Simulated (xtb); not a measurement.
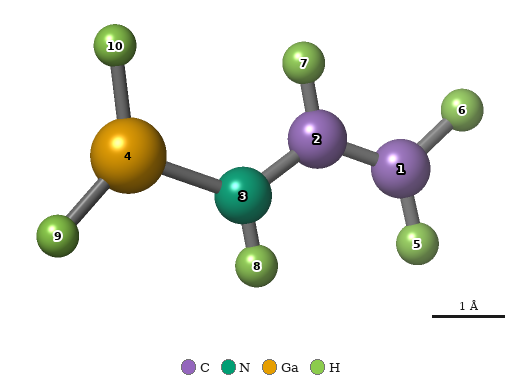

*The input geometry (ball-and-stick view, seen at a tilt; atoms are numbered from 1 in the order of the input). Sticks mark near contacts.*

# Run report: C$_{2}$H$_{6}$GaN, energy and gradient calculation

System: C$_{2}$H$_{6}$GaN.
Method: GFN-FF (xtb 6.7.1).

A bond length was changed on purpose from its optimised value.

## Input file (in.coord)
```
$coord angs
    -1.2811620     1.3433990    -0.3216770  C
    -0.4640620     0.4167990     0.1821230  C
     0.4595380    -0.3333010    -0.5148770  N
     1.5865380    -1.6092010     0.1665230  Ga
    -1.2832620     1.5933990    -1.3774770  H
    -2.0726000     1.9521000     0.4187000  H
    -0.4953620     0.1975990     1.2472230  H
     0.4814380    -0.1228010    -1.5028770  H
     2.5266380    -2.2969010    -0.8672770  H
     1.4713380    -1.8558010     1.7004230  H
$end
```

## File detailed.inp
```
$chrg 0
$spin 0
$end
```

Launched with:
```bash
xtb in.coord --grad --input detailed.inp --gff | tee out.txt
```

## Log
```
* xtb version 6.7.1
   ID    Z sym.   atoms
    1    6 C      1, 2
    2    7 N      3
    3   31 Ga     4
    4    1 H      5-10

           -------------------------------------------------
          |                Calculation Setup                |
           -------------------------------------------------

          program call               : xtb in.coord --grad --input detailed.inp --gff
          coordinate file            : in.coord
          omp threads                :                     1

          ==================== Thresholds ====================
          CN  :   150.00000
          rep :   500.00000
          disp:  2500.00000
          HB1 :   250.00000
          HB2 :   450.00000

          Pauling EN used:
          Z : 1  EN :  2.20
          Z : 6  EN :  2.55
          Z : 7  EN :  3.04
          Z :31  EN :  1.81
          electric field strengths (au): 0.000

           -------------------------------------------------
          |           Force Field Initialization            |
           -------------------------------------------------

          distances ...
          ----------------------------------------
          generating topology and atomic info file ...
          pair mat ...
          computing topology distances matrix with Floyd-Warshall algo ...
          making topology EEQ charges ...
          #fragments for EEQ constrain: 1
          ----------------------------------------
          generating topology and atomic info file ...
          pair mat ...
          computing topology distances matrix with Floyd-Warshall algo ...
          making topology EEQ charges ...
          #fragments for EEQ constrain: 1
          rings ...
          # BATM   40
          # H in HB   6

  atom   neighbors  erfCN metchar sp-hybrid imet pi  qest     coordinates
    1  C       3    2.72   0.00         2    0    1  -0.057   -2.421045    2.538656   -0.607881
    2  C       3    2.83   0.00         2    0    1   0.007   -0.876950    0.787636    0.344163
    3  N       3    2.79   0.00         2    0    1  -0.225    0.868401   -0.629848   -0.972977
    4  Ga      3    2.79   0.09         2    1    0   0.039    2.998122   -3.040949    0.314683
    5  H       1    0.97   0.00         0    0    0   0.036   -2.425014    3.011088   -2.603054
    6  H       1    0.90   0.04         0    0    0   0.036   -3.916646    3.688934    0.791228
    7  H       1    0.97   0.00         0    0    0   0.033   -0.936099    0.373408    2.356910
    8  H       1    0.98   0.00         0    0    0   0.101    0.909786   -0.232060   -2.840026
    9  H       1    0.96   0.01         0    0    0   0.014    4.774654   -4.340514   -1.638916
   10  H       1    0.96   0.01         0    0    0   0.014    2.780426   -3.506956    3.213334

          #atoms :   10
          #bonds :   9
          #angl  :   12
          #tors  :   15
          #nmol  :   1
          #optfrag :   1
           -------------------------------------------------
          |                   G F N - F F                   |
          |          A general generic force-field          |
          |                  Version 1.0.3                  |
           -------------------------------------------------
          Number of HB bonds (bound hydrogen)     90
          Number of HB bonds (unbound hydrogen)   18
          Number of XB bonds                      0

 E+G (total)                   0 d,  0 h,  0 min,  0.000 sec
 distance/D3 list               ...        0 min,  0.000 sec (  0.892%)
 non bonded repulsion           ...        0 min,  0.000 sec ( 15.202%)
 dCN                            ...        0 min,  0.000 sec (  4.767%)
 EEQ energy and q               ...        0 min,  0.000 sec ( 13.762%)
 D3                             ...        0 min,  0.000 sec ( 11.910%)
 EEQ gradient                   ...        0 min,  0.000 sec (  2.500%)
 bonds                          ...        0 min,  0.000 sec (  8.109%)
 bend and torsion               ...        0 min,  0.000 sec ( 11.935%)
 bonded ATM                     ...        0 min,  0.000 sec (  6.041%)
 HB/XB (incl list setup)        ...        0 min,  0.000 sec ( 18.463%)

         :::::::::::::::::::::::::::::::::::::::::::::::::::::
         ::                     SUMMARY                     ::
         :::::::::::::::::::::::::::::::::::::::::::::::::::::
         :: total energy              -1.432584694606 Eh    ::
         :: gradient norm              0.146603792473 Eh/a0 ::
         ::.................................................::
         :: bond energy               -1.477511136644 Eh    ::
         :: angle energy               0.002947909189 Eh    ::
         :: torsion energy             0.000573826225 Eh    ::
         :: repulsion energy           0.059651280395 Eh    ::
         :: electrostat energy        -0.015203835471 Eh    ::
         :: dispersion energy         -0.003853534883 Eh    ::
         :: HB energy                  0.000000000000 Eh    ::
         :: XB energy                  0.000000000000 Eh    ::
         :: bonded atm energy          0.000810796584 Eh    ::
         :: external energy            0.000000000000 Eh    ::
         :: add. restraining           0.000000000000 Eh    ::
         :: total charge               0.000000000000 e     ::
         :::::::::::::::::::::::::::::::::::::::::::::::::::::

           -------------------------------------------------
          |                Property Printout                |
           -------------------------------------------------

molecular dipole:
                 x           y           z       tot (Debye)
 q only:       -0.005       0.006      -0.005       0.022

           -------------------------------------------------
          | TOTAL ENERGY               -1.432584694606 Eh   |
          | GRADIENT NORM               0.146603792473 Eh/α |
           -------------------------------------------------
########################################################################
[WARNING] Runtime exception occurred
-1- gfnff_setup: Could not read topology file.
########################################################################

------------------------------------------------------------------------
------------------------------------------------------------------------
 total:
 *  cpu-time:     0 d,  0 h,  0 min,  0.003 sec
 * ratio c/w:     0.999 speedup
 SCF:
 *  cpu-time:     0 d,  0 h,  0 min,  0.000 sec
 * ratio c/w:     0.996 speedup
```

## Standard error
```
normal termination of xtb
```

## Results in brief

- outcome: converged
- total energy: −1.432585 hartree
- dispersion energy: −0.003854 hartree
- largest force: 4.897 eV/Å
- dipole moment: 0.02 D
- hardware: 1 thread of Intel Xeon (Sapphire Rapids), 192 GiB of memory available, shared host
- peak memory: 0.072 GiB
